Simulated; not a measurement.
## Os: geometry relaxation (part 1 of 2)

Os (2 atoms in the cell), computed with DFT, PBE, PAW with the program's default frozen-core files, scalar-relativistic, no spin polarisation.

The structure was built on a prototype by a generator; it need not be a known phase. Its volume is 0.54 times that of the source entry. It belongs to a series of runs on one base structure; here: diamond relaxed under pressure, PAW files.

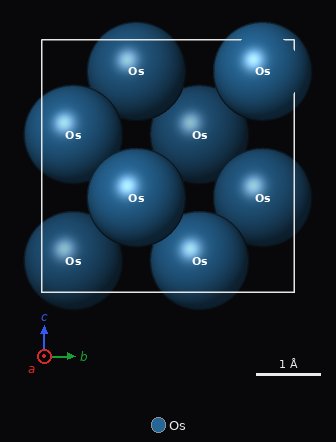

**Figure 1.** The starting structure (spheres-only view of the cell 4 times as large as that of the calculation, set on its symmetry axes, along the a axis). An atom can appear more than once, as a periodic image.

Summary

- outcome: converged
- space group (tolerance 0.01 Å): Fd-3m (227)
- electrons treated: 32
- free energy: −22723.0292 eV
- Fermi energy: 43.584 eV
- pressure: 1199.73 GPa
- final volume: 17.79 Å³
- largest force (length of the vector) at the end: under 0.001 eV/Å
- final cell: a = 2.930 Å, b = 2.930 Å, c = 2.930 Å, α = 60.00°, β = 60.00°, γ = 60.00°
- hardware: 1 thread of Arm Neoverse V2, 24 GiB of memory available, shared host
- wall time: 12 s
- peak memory: 0.36 GiB

Spin–orbit coupling is left out, which matters for Os. The cell was relaxed to the target pressure of the input; what is minimised is then the enthalpy E + pV.

Input
```yaml
crystal:
  lattice:
    - [0.0, 1.9789305301, 1.9789305301]
    - [1.9789305301, 0.0, 1.9789305301]
    - [1.9789305301, 1.9789305301, 0.0]
  atoms:
    - { symbol: Os, position: [-0.125, -0.125, -0.125] }
    - { symbol: Os, position: [0.125, 0.125, 0.125] }
kpoints:
  mp_grid: { grid: [16, 16, 16] }
scf:
  occupations: { method: fermi_dirac, width: 0.1 }
hamiltonian:
  xc: pbe
  pseudopotentials: { kind: paw }
output:
  forces: true
  stress: true
  eigenvalues: true
  write_density: true
  write_potential: true
  elf: true
  volumetric_format: npy
relax:
  f_tol: 0.005
  max_steps: 40
  cell: { p_target: 1200.0, stress_tol: 0.6 }
```

Run as:
```bash
dft run input.yaml --threads 1 --pin off --max-ram 3584MiB --backend cpu --events-out ev --progress --plain --runs-dir out
```

What the program printed
```
Engine: dft, aarch64-unknown-linux-gnu
Pseudopotentials: kind: paw
Pseudopotential: Os, paw, valence charge 16, recommended cutoff 420 eV (normal), Os.paw
Functional definition: PBE
  parameter kappa = 0.804
  parameter beta = 0.06672455060314922
  exchange = pbe_x(kappa = kappa, mu = beta*pi^2/3)
  correlation = pbe_c(beta = beta)
Crystal: 2 atoms, lattice volume = 15.500 Å³
Basis set: ecut = 420 eV, 307 PW (Γ), exchange–correlation on 40×40×40 points (8 copies of the dense FFT grid, shifted against one another)
Bands: 20, of which v1, the nominal top of the filled ones, is band 16 counted from 1 (15 counted from 0)
Symmetry: 48 space group operations
Space group: Fd-3m (ITA 227), of the structure as read, at distance tolerance 2.5e-5 Å
k-points: 145 of 4096
Non-local potential: Os, projectors of the file, l = 0: 3, l = 1: 2, l = 2: 2, l = 3: 1
PAW form: soft (Blöchl's): semilocal exchange-correlation on the pseudo side does not see the compensation charge
PAW one-centre angular grid: Os, 590 points (default); XC on 64 Gauss nodes
Initial density: superposition of atomic densities (neutral atoms: chi_scale 0, normalization atom), corrected by the library's trained network
Initial wavefunctions: pseudopotential atomic-orbital guess
Functional: x = pbe(κ = 0.804, μ = 0.2195149727645171), c = pbe(β = 0.06672455060314922)
SCF iter   1: F=—  HF=-22702.320911 eV  |F-HF|=—  |Δ(HF+E_count)|=         —  Δρ=1.44e-1  dr2=9.05e-1  ethr=1.77e-3  ⟨swp⟩=6.3  Hψ=15383  notcnv=0
preconditioner: auto → none  [metal: Δε(μ)=0.008 eV  Ē_g=15.437 eV  σ=0.100 eV  W_gap=0.02  n_scr=8 (ndim 8)  ℏωp=37.7 eV  f_vac=0.000  D(μ)=1.16/eV (n_scr^D=14)  sad-step TF]
SCF iter   2: F=—  HF=-22701.838998 eV  |F-HF|=—  |Δ(HF+E_count)|=   4.82e-1  Δρ=8.07e-2  dr2=2.85e-1  ethr=1.77e-3  ⟨swp⟩=2.0  Hψ=4579  notcnv=0  defer=3
SCF iter   3: F=—  HF=-22701.637226 eV  |F-HF|=—  |Δ(HF+E_count)|=   2.02e-1  Δρ=2.71e-3  dr2=3.63e-4  ethr=8.90e-4  ⟨swp⟩=2.5  Hψ=5732  notcnv=0  defer=3
SCF iter   4: F=—  HF=-22701.637774 eV  |F-HF|=—  |Δ(HF+E_count)|=   5.48e-4  Δρ=8.56e-4  dr2=9.43e-5  ethr=1.14e-6  ⟨swp⟩=2.5  Hψ=5437  notcnv=0  defer=3
SCF iter   5: F=—  HF=-22701.637746 eV  |F-HF|=—  |Δ(HF+E_count)|=   2.75e-5  Δρ=1.97e-4  dr2=2.49e-6  ethr=2.95e-7  ⟨swp⟩=2.9  Hψ=5826  notcnv=0  defer=3
SCF iter   6: F=-22701.637745 eV  HF=-22701.637745 eV  |F-HF|=5.05e-9  |Δ(HF+E_count)|=   1.18e-6  Δρ=1.79e-5  dr2=1.30e-8  ethr=3.13e-10  ⟨swp⟩=10.2  Hψ=24253  notcnv=0
SCF 1 converged in 6 iterations: F = -22701.637745 eV  dr2 = 1.30e-8
  greatest PAW one-centre occupation: 1.028 electrons in one spin orbital (limit 2), on the Os atom at site 1 (counted from 0), in its partial waves of l = 1
relax step   1: F+E_penalty+E_count = -22701.63774521 eV  Δ(F+E_penalty+E_count) = +0.000e0 eV  max|allowed force component| = 1.480e-16 eV/Å  Δτ_max = 0.0000 Å  P = +1846.225 GPa  Ω = 15.500 Å³  (6 SCF iters, dr2 threshold 1.00e-7 eV, accepted)
Crystal: 2 atoms, lattice volume = 17.879 Å³
Basis set: ecut = 420 eV, 339 PW (Γ), exchange–correlation on 40×40×40 points (8 copies of the dense FFT grid, shifted against one another)
Initial density: handed on by an earlier stage of this run
Initial wavefunctions: those handed on with the density
iter 1 solved again at ethr=5.16e-4 eV; its pass at ethr=3.10e-3 eV (dr2=1.65e-1 eV) is discarded
SCF iter   1: F=—  HF=-22723.703224 eV  |F-HF|=—  |Δ(HF+E_count)|=         —  Δρ=3.21e-2  dr2=1.70e-1  ethr=5.16e-4  ⟨swp⟩=1.0  Hψ=16263  notcnv=0
preconditioner: auto → none  [metal: Δε(μ)=0.024 eV  Ē_g=13.612 eV  σ=0.100 eV  W_gap=0.06  n_scr=8 (ndim 8)  ℏωp=35.1 eV  f_vac=0.000  D(μ)=1.18/eV (n_scr^D=14)]
SCF iter   2: F=—  HF=-22723.654120 eV  |F-HF|=—  |Δ(HF+E_count)|=   4.91e-2  Δρ=5.68e-3  dr2=9.98e-4  ethr=5.16e-4  ⟨swp⟩=2.3  Hψ=5486  notcnv=0
SCF iter   3: F=—  HF=-22723.659859 eV  |F-HF|=—  |Δ(HF+E_count)|=   5.74e-3  Δρ=2.49e-3  dr2=1.75e-4  ethr=3.12e-6  ⟨swp⟩=2.2  Hψ=5115  notcnv=0
SCF iter   4: F=—  HF=-22723.661406 eV  |F-HF|=—  |Δ(HF+E_count)|=   1.55e-3  Δρ=1.37e-4  dr2=1.15e-6  ethr=5.45e-7  ⟨swp⟩=2.0  Hψ=5159  notcnv=0
SCF iter   5: F=-22723.661369 eV  HF=-22723.661369 eV  |F-HF|=1.02e-8  |Δ(HF+E_count)|=   3.70e-5  Δρ=2.93e-5  dr2=3.72e-8  ethr=6.25e-10  ⟨swp⟩=11.7  Hψ=21436  notcnv=0
SCF 2 converged in 5 iterations: F = -22723.661369 eV  dr2 = 3.72e-8
  greatest PAW one-centre occupation: 1.020 electrons in one spin orbital (limit 2), on the Os atom at site 1 (counted from 0), in its partial waves of l = 1
relax step   2: F+E_penalty+E_count = -22723.66136900 eV  Δ(F+E_penalty+E_count) = -2.202e1 eV  max|allowed force component| = 6.661e-16 eV/Å  Δτ_max = 0.0000 Å  P = +1181.464 GPa  Ω = 17.879 Å³  energy of the carried Pulay correction = -1.140e-2 eV  (5 SCF iters, dr2 threshold 2.00e-7 eV, accepted)
Crystal: 2 atoms, lattice volume = 17.803 Å³
Basis set: ecut = 420 eV, 331 PW (Γ), exchange–correlation on 40×40×40 points (8 copies of the dense FFT grid, shifted against one another)
iter 1 solved again at ethr=5.64e-7 eV; its pass at ethr=3.10e-3 eV (dr2=1.80e-4 eV) is discarded
SCF iter   1: F=—  HF=-22723.096425 eV  |F-HF|=—  |Δ(HF+E_count)|=         —  Δρ=9.05e-4  dr2=1.40e-4  ethr=5.64e-7  ⟨swp⟩=2.1  Hψ=14840  notcnv=0
preconditioner: auto → none  [metal: Δε(μ)=0.028 eV  Ē_g=13.667 eV  σ=0.100 eV  W_gap=0.07  n_scr=8 (ndim 8)  ℏωp=35.2 eV  f_vac=0.000  D(μ)=1.13/eV (n_scr^D=14)]
SCF iter   2: F=—  HF=-22723.096346 eV  |F-HF|=—  |Δ(HF+E_count)|=   7.90e-5  Δρ=1.47e-4  dr2=6.62e-7  ethr=4.39e-7  ⟨swp⟩=2.3  Hψ=5090  notcnv=0
SCF iter   3: F=—  HF=-22723.096350 eV  |F-HF|=—  |Δ(HF+E_count)|=   4.35e-6  Δρ=6.45e-5  dr2=1.20e-7  ethr=6.25e-10  ⟨swp⟩=11.4  Hψ=21781  notcnv=0
SCF iter   4: F=-22723.096351 eV  HF=-22723.096351 eV  |F-HF|=1.75e-10  |Δ(HF+E_count)|=   1.17e-6  Δρ=4.11e-6  dr2=1.24e-9  ethr=3.76e-10  ⟨swp⟩=8.6  Hψ=17605  notcnv=0
SCF 3 converged in 4 iterations: F = -22723.096351 eV  dr2 = 1.24e-9
  greatest PAW one-centre occupation: 1.021 electrons in one spin orbital (limit 2), on the Os atom at site 1 (counted from 0), in its partial waves of l = 1
relax step   3: F+E_penalty+E_count = -22723.09635138 eV  Δ(F+E_penalty+E_count) = +5.650e-1 eV  max|allowed force component| = 8.882e-16 eV/Å  Δτ_max = 0.0000 Å  P = +1197.809 GPa  Ω = 17.803 Å³  energy of the carried Pulay correction = -1.106e-2 eV  (4 SCF iters, dr2 threshold 2.00e-7 eV, accepted)
Crystal: 2 atoms, lattice volume = 17.792 Å³
iter 1 solved again at ethr=1.02e-8 eV; its pass at ethr=3.10e-3 eV (dr2=3.28e-6 eV) is discarded
SCF iter   1: F=—  HF=-22723.020410 eV  |F-HF|=—  |Δ(HF+E_count)|=         —  Δρ=1.23e-4  dr2=2.65e-6  ethr=1.02e-8  ⟨swp⟩=2.0  Hψ=14804  notcnv=0
preconditioner: auto → none  [metal: Δε(μ)=0.027 eV  Ē_g=13.674 eV  σ=0.100 eV  W_gap=0.07  n_scr=8 (ndim 8)  ℏωp=35.2 eV  f_vac=0.000  D(μ)=1.13/eV (n_scr^D=14)]
SCF iter   2: F=-22723.020372 eV  HF=-22723.020372 eV  |F-HF|=1.08e-7  |Δ(HF+E_count)|=   3.76e-5  Δρ=1.80e-5  dr2=1.01e-8  ethr=6.25e-10  ⟨swp⟩=8.0  Hψ=21076  notcnv=0
SCF 4 converged in 2 iterations: F = -22723.020372 eV  dr2 = 1.01e-8
relax step   4: F+E_penalty+E_count = -22723.02037225 eV  Δ(F+E_penalty+E_count) = +7.598e-2 eV  max|allowed force component| = 7.401e-16 eV/Å  Δτ_max = 0.0000 Å  P = +1200.015 GPa  Ω = 17.792 Å³  energy of the carried Pulay correction = -1.101e-2 eV  (2 SCF iters, dr2 threshold 2.00e-7 eV, accepted)
Initial wavefunctions: pseudopotential atomic-orbital guess (no wavefunctions were taken with the density)
iter 1 solved again at ethr=1.26e-7 eV; its pass at ethr=3.10e-3 eV (dr2=4.04e-5 eV) is discarded
SCF iter   1: F=—  HF=-22723.028765 eV  |F-HF|=—  |Δ(HF+E_count)|=         —  Δρ=1.68e-3  dr2=2.23e-5  ethr=1.26e-7  ⟨swp⟩=3.5  Hψ=22475  notcnv=0
preconditioner: auto → none  [metal: Δε(μ)=0.027 eV  Ē_g=13.673 eV  σ=0.100 eV  W_gap=0.07  n_scr=8 (ndim 8)  ℏωp=35.2 eV  f_vac=0.000  D(μ)=1.13/eV (n_scr^D=14)]
SCF iter   2: F=—  HF=-22723.029077 eV  |F-HF|=—  |Δ(HF+E_count)|=   3.12e-4  Δρ=8.37e-4  dr2=5.19e-6  ethr=6.98e-8  ⟨swp⟩=1.0  Hψ=2900  notcnv=0
SCF iter   3: F=—  HF=-22723.029189 eV  |F-HF|=—  |Δ(HF+E_count)|=   1.12e-4  Δρ=3.19e-5  dr2=8.24e-8  ethr=1.62e-8  ⟨swp⟩=2.0  Hψ=3858  notcnv=0
SCF iter   4: F=—  HF=-22723.029188 eV  |F-HF|=—  |Δ(HF+E_count)|=   9.89e-7  Δρ=9.75e-6  dr2=4.47e-9  ethr=2.58e-10  ⟨swp⟩=2.2  Hψ=5115  notcnv=0
SCF iter   5: F=-22723.029188 eV  HF=-22723.029188 eV  |F-HF|=2.51e-10  |Δ(HF+E_count)|=   5.96e-9  Δρ=1.68e-6  dr2=7.67e-11  ethr=9.00e-12  ⟨swp⟩=8.1  Hψ=16077  notcnv=0
SCF 5 converged in 5 iterations: F = -22723.029188 eV  dr2 = 7.67e-11
relax step   5: F+E_penalty+E_count = -22723.02918782 eV  Δ(F+E_penalty+E_count) = -8.816e-3 eV  max|allowed force component| = 4.441e-16 eV/Å  Δτ_max = 0.0000 Å  P = +1199.729 GPa  Ω = 17.792 Å³  stress off target by 2.71e-1 GPa  SCF on the basis re-selected at this cell (its energy is not comparable with the rows above)  (5 SCF iters)
```

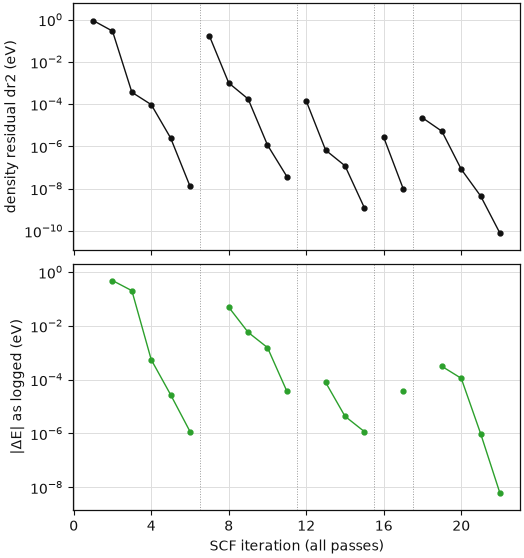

**Figure 2.** Convergence of the self-consistent field: density residual dr2 and size of the energy change against the SCF iteration. The dotted lines part the SCF passes of the relaxation: geometry steps, rejected trials and re-solves on a re-selected basis. The 5 passes take 2 to 6 iterations each, 22 in all.

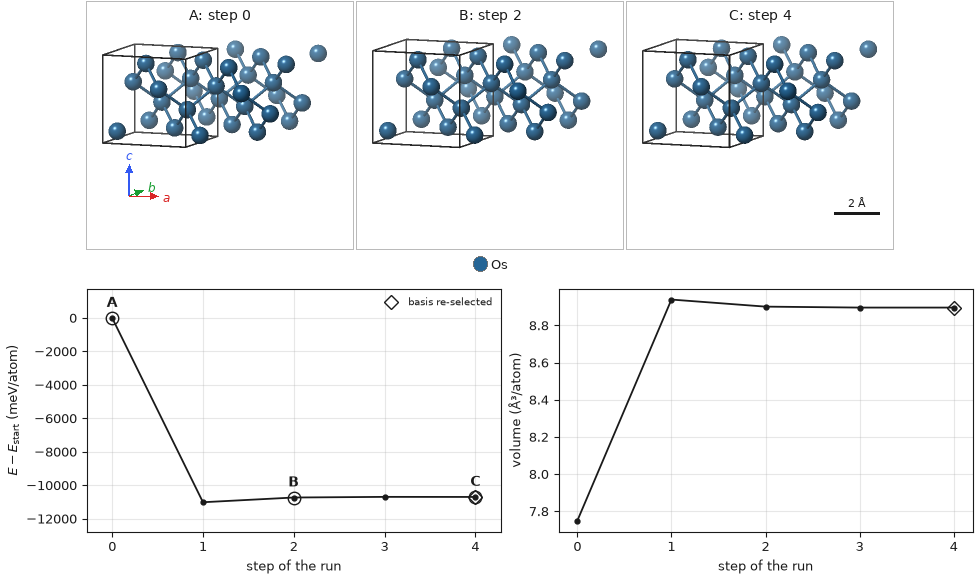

**Figure 3.** Frames of the relaxation (ball-and-stick view of the cell 4 times as large as that of the calculation, set on its symmetry axes, repeated 2 × 2 × 1, seen slightly off an axis) above the curves, on which the letters mark them (the first geometry is step 0 here and step 1 in the log).
